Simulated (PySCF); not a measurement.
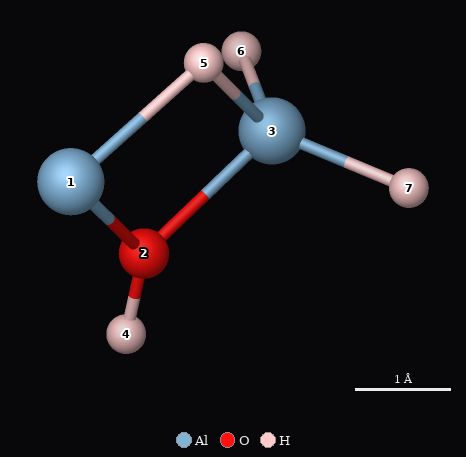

Fig. 1: The input geometry (ball-and-stick view, seen at a tilt; atoms are numbered from 1 in the order of the input). Sticks mark near contacts.

# Geometry relaxation, with input and output: Al2H4O

The run: geometry relaxation of Al2H4O. Method and program: RKS PBE0-D4/def2-TZVP, density fitting (PySCF 2.14.0).

## Input
```python
import json, numpy as np
from pyscf import gto, scf, dft, mp, cc
EV, BOHR = 27.211386245988, 0.529177210903
mol = gto.M(atom="""
Al -1.632154 -0.973321 0.460304
O -0.042315 -0.707280 -0.554812
Al 0.901781 0.394969 0.660075
H 0.230208 -1.107404 -1.398075
H -0.546349 0.204625 1.559687
H 1.039010 1.881917 0.085500
H 2.102481 -0.421657 1.334644
""", basis="def2-tzvp", charge=0, spin=0, max_memory=4335, verbose=0)
def mean_field(mol, dm=None):
    mf = dft.RKS(mol, xc="pbe0").density_fit()
    mf.conv_tol = 1e-9; mf.grids.level = 4
    mf.kernel(dm0=dm)
    if not mf.converged: mf = mf.newton().run(mf.mo_coeff, mf.mo_occ)
    assert mf.converged
    return mf
def d4(mol):
    from pyscf.dispersion.dftd4 import DFTD4Dispersion
    real = gto.M(atom=[(mol.atom_pure_symbol(i), mol.atom_coord(i)) for i in range(7)], unit='B', charge=mol.charge, spin=None, basis='def2-svp', verbose=0)
    r = DFTD4Dispersion(real, xc="pbe0", atm=True).get_dispersion(grad=True); return r["energy"], r["gradient"]
def energy_and_gradient(mol, dm=None):
    mf = mean_field(mol, dm); e, g = d4(mol)
    return mf, (mf.e_tot + e) * EV, (mf.nuc_grad_method().kernel()[:7] + g) * EV / BOHR
out = {}
# rational-function steps on a BFGS-updated Hessian; the first Hessian (eV/A^2) comes from GFN2-xTB
H = np.load("h0.npy"); x = mol.atom_coords(unit="A").ravel(); dm = old = None; trust = 0.2; steps = []
for it in range(90):
    mol.set_geom_(x.reshape(-1, 3), unit="A"); mf, e, g = energy_and_gradient(mol, dm); g = g.ravel(); dm = mf.make_rdm1()
    print(f"relax step {it + 1}: E = {e:.6f} eV, largest force component {abs(g).max():.4f} eV/A", flush=True); steps.append([e, x.reshape(-1, 3).tolist(), (-g).reshape(-1, 3).tolist()])
    if abs(g).max() < 0.008: out['converged'] = True; break
    if old is not None:
        s, z = x - old[0], g - old[1]
        if s @ z > 1e-8: H = H + np.outer(z, z) / (s @ z) - np.outer(H @ s, H @ s) / (s @ H @ s)
        trust = max(0.03, trust / 2) if e > old[2] + 1e-4 else min(0.35, trust * 1.3)
    w, V = np.linalg.eigh(H); w = np.maximum(abs(w), 0.08); f = V.T @ g; M = np.diag(np.append(w, 0.0)); M[-1, :-1] = M[:-1, -1] = f
    dx = V @ (-f / (w - np.linalg.eigvalsh(M)[0])); big = np.linalg.norm(dx.reshape(-1, 3), axis=1).max(); dx *= min(1, trust / big)
    old = (x, g, e); x = x + dx
out.update(energy=e, forces=steps[-1][2], positions=steps[-1][1], steps=steps)
out['s2'] = mf.spin_square()[0]; out['nelec'] = mol.nelec
print(f"Total energy {out['energy']:.6f} eV, <S^2> {out['s2']:.4f}")
json.dump(out, open("out.json", "w"), default=float)
```

Hardware: 2 threads of Oxide Virtual Turin-like, 27 GiB of memory available, shared host.

Launch command:
```bash
OMP_NUM_THREADS=2 python run.py
```

## Log
```
relax step 1: E = -15300.191328 eV, largest force component 0.6861 eV/A
relax step 2: E = -15300.205779 eV, largest force component 0.2835 eV/A
relax step 3: E = -15300.201725 eV, largest force component 0.3661 eV/A
relax step 4: E = -15300.201896 eV, largest force component 0.3673 eV/A
relax step 5: E = -15300.215993 eV, largest force component 0.0928 eV/A
relax step 6: E = -15300.216676 eV, largest force component 0.0563 eV/A
relax step 7: E = -15300.216795 eV, largest force component 0.0119 eV/A
relax step 8: E = -15300.216850 eV, largest force component 0.0161 eV/A
relax step 9: E = -15300.216891 eV, largest force component 0.0047 eV/A
```

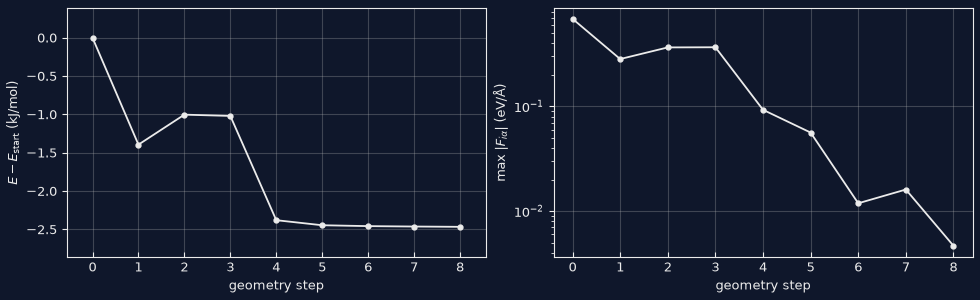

Fig. 2: Progress of the relaxation, step by step (the first geometry is step 0 here and step 1 in the log).

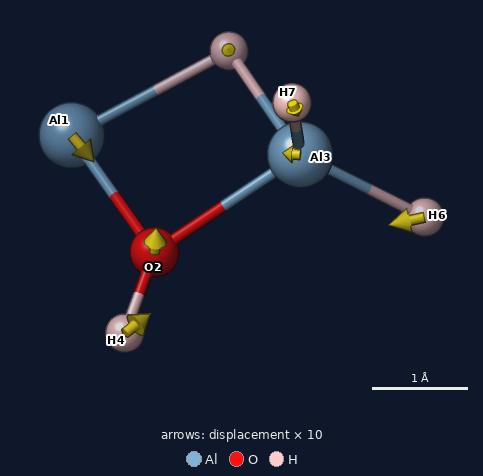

Fig. 3: The starting structure with the displacements as yellow arrows, magnified 10 times (ball-and-stick view, seen at a tilt). The two geometries are laid on each other by the best rigid fit. H6 moves most after the best rigid fit: 0.040 Å. Largest moves by element: H 0.040 Å, Al 0.037 Å, O 0.032 Å. Distances before and after: O2–Al3 1.893 → 1.857 Å, Al1–O2 1.905 → 1.873 Å, Al3–H5 1.715 → 1.700 Å, O2–H4 0.972 → 0.957 Å. After 8 geometry steps the energy has fallen by 2.47 kJ/mol. The largest force component goes from 0.69 to 0.0047 eV/Å. (Atoms are counted from 1 in the order of the input.)

```
Total energy -15300.216891 eV, <S^2> 0.0000
```

## Trajectory as extended XYZ (Å, eV, eV/Å), 9 frames, from step=1 to step=9
```
7
Properties=species:S:1:pos:R:3:forces:R:3 step=1 energy=-15300.19133
Al   -1.6322   -0.9733    0.4603    0.3239   0.0775  -0.1831
O    -0.0423   -0.7073   -0.5548    0.1731  -0.1207  -0.2036
Al    0.9018    0.3950    0.6601   -0.2319  -0.2192  -0.1928
H     0.2302   -1.1074   -1.3981   -0.2241   0.3333   0.6861
H    -0.5463    0.2046    1.5597    0.0914   0.0048  -0.0673
H     1.0390    1.8819    0.0855   -0.0026  -0.1816   0.0585
H     2.1025   -0.4217    1.3346   -0.1297   0.1051  -0.0982
7
Properties=species:S:1:pos:R:3:forces:R:3 step=2 energy=-15300.20578
Al   -1.5992   -0.9630    0.4168   -0.2835  -0.0253   0.2044
O    -0.0382   -0.6976   -0.5235    0.0958  -0.0584  -0.1631
Al    0.8752    0.3795    0.6605    0.1749   0.1523   0.1247
H     0.2446   -1.0772   -1.3518    0.0363  -0.0626  -0.1620
H    -0.5265    0.2136    1.5795   -0.1167  -0.0548  -0.0216
H     1.0191    1.8374    0.0651    0.0152   0.0801  -0.0201
H     2.0777   -0.4258    1.2981    0.0782  -0.0325   0.0369
7
Properties=species:S:1:pos:R:3:forces:R:3 step=3 energy=-15300.20173
Al   -1.6276   -0.9530    0.4531    0.1883   0.0159  -0.1471
O    -0.0106   -0.6940   -0.5269   -0.3661  -0.1940  -0.0048
Al    0.8951    0.3754    0.6405   -0.0319   0.0914   0.1997
H     0.2409   -1.0857   -1.3584    0.0604  -0.0718  -0.1899
H    -0.5645    0.1753    1.5279    0.0990   0.1119   0.1083
H     1.0320    1.8486    0.0819    0.0001   0.0743  -0.0115
H     2.0888   -0.4091    1.3208    0.0502  -0.0289   0.0449
7
Properties=species:S:1:pos:R:3:forces:R:3 step=4 energy=-15300.20190
Al   -1.6238   -0.9683    0.4308    0.1396   0.0046  -0.1254
O    -0.0370   -0.7305   -0.5560    0.1253   0.2403   0.3673
Al    0.8900    0.3897    0.6724   -0.1484  -0.2242  -0.2864
H     0.2401   -1.1069   -1.3938   -0.0488   0.0537   0.1163
H    -0.5493    0.2016    1.5562    0.0413  -0.0116  -0.0424
H     1.0323    1.8648    0.0872   -0.0219  -0.0958   0.0188
H     2.1027   -0.4028    1.3374   -0.0870   0.0321  -0.0480
7
Properties=species:S:1:pos:R:3:forces:R:3 step=5 energy=-15300.21599
Al   -1.6124   -0.9677    0.4230   -0.0494   0.0117   0.0577
O    -0.0327   -0.7119   -0.5325    0.0851  -0.0324  -0.0928
Al    0.8856    0.3790    0.6612    0.0162   0.0124   0.0014
H     0.2374   -1.0860   -1.3726   -0.0224   0.0346   0.0572
H    -0.5381    0.1991    1.5653   -0.0302  -0.0245  -0.0203
H     1.0227    1.8480    0.0751    0.0032  -0.0100   0.0028
H     2.0929   -0.4183    1.3158   -0.0025   0.0069  -0.0064
7
Properties=species:S:1:pos:R:3:forces:R:3 step=6 energy=-15300.21668
Al   -1.6154   -0.9612    0.4307    0.0108  -0.0030  -0.0184
O    -0.0245   -0.7185   -0.5335   -0.0402  -0.0021   0.0563
Al    0.8867    0.3754    0.6559    0.0073   0.0054   0.0033
H     0.2398   -1.0939   -1.3721    0.0100  -0.0112  -0.0429
H    -0.5449    0.1933    1.5553    0.0037   0.0036  -0.0033
H     1.0231    1.8433    0.0712   -0.0012   0.0120  -0.0027
H     2.0917   -0.4129    1.3213    0.0097  -0.0060   0.0075
7
Properties=species:S:1:pos:R:3:forces:R:3 step=7 energy=-15300.21680
Al   -1.6157   -0.9669    0.4296    0.0049   0.0044  -0.0019
O    -0.0263   -0.7229   -0.5312    0.0115  -0.0103  -0.0032
Al    0.8882    0.3744    0.6563   -0.0119  -0.0049  -0.0021
H     0.2371   -1.0943   -1.3730   -0.0034   0.0054  -0.0006
H    -0.5444    0.1907    1.5532    0.0025   0.0056   0.0091
H     1.0226    1.8427    0.0695   -0.0009  -0.0024  -0.0003
H     2.0954   -0.4127    1.3218   -0.0027   0.0007  -0.0013
7
Properties=species:S:1:pos:R:3:forces:R:3 step=8 energy=-15300.21685
Al   -1.6152   -0.9681    0.4279   -0.0036   0.0008   0.0017
O    -0.0246   -0.7286   -0.5308    0.0127  -0.0127  -0.0128
Al    0.8873    0.3714    0.6561    0.0033   0.0026  -0.0012
H     0.2381   -1.0974   -1.3743   -0.0077   0.0119   0.0161
H    -0.5435    0.1895    1.5553   -0.0010  -0.0010  -0.0033
H     1.0199    1.8388    0.0654   -0.0004  -0.0055   0.0018
H     2.0952   -0.4135    1.3230   -0.0033   0.0026  -0.0025
7
Properties=species:S:1:pos:R:3:forces:R:3 step=9 energy=-15300.21689
Al   -1.6157   -0.9705    0.4267   -0.0033  -0.0001   0.0014
O    -0.0223   -0.7371   -0.5289    0.0047  -0.0041   0.0009
Al    0.8872    0.3676    0.6552    0.0023   0.0011  -0.0013
H     0.2387   -1.1026   -1.3740   -0.0024   0.0040   0.0023
H    -0.5441    0.1876    1.5537   -0.0022  -0.0020  -0.0031
H     1.0186    1.8328    0.0600    0.0002  -0.0003  -0.0005
H     2.0951   -0.4135    1.3256    0.0008  -0.0001   0.0001
```

## Key numbers

- outcome: converged
- total energy: −15300.2169 eV
- largest force (length of the vector) at the end: 0.006 eV/Å
- wall time: 96 s (CPU time 2.9 min)
- peak memory: 1.2 GiB
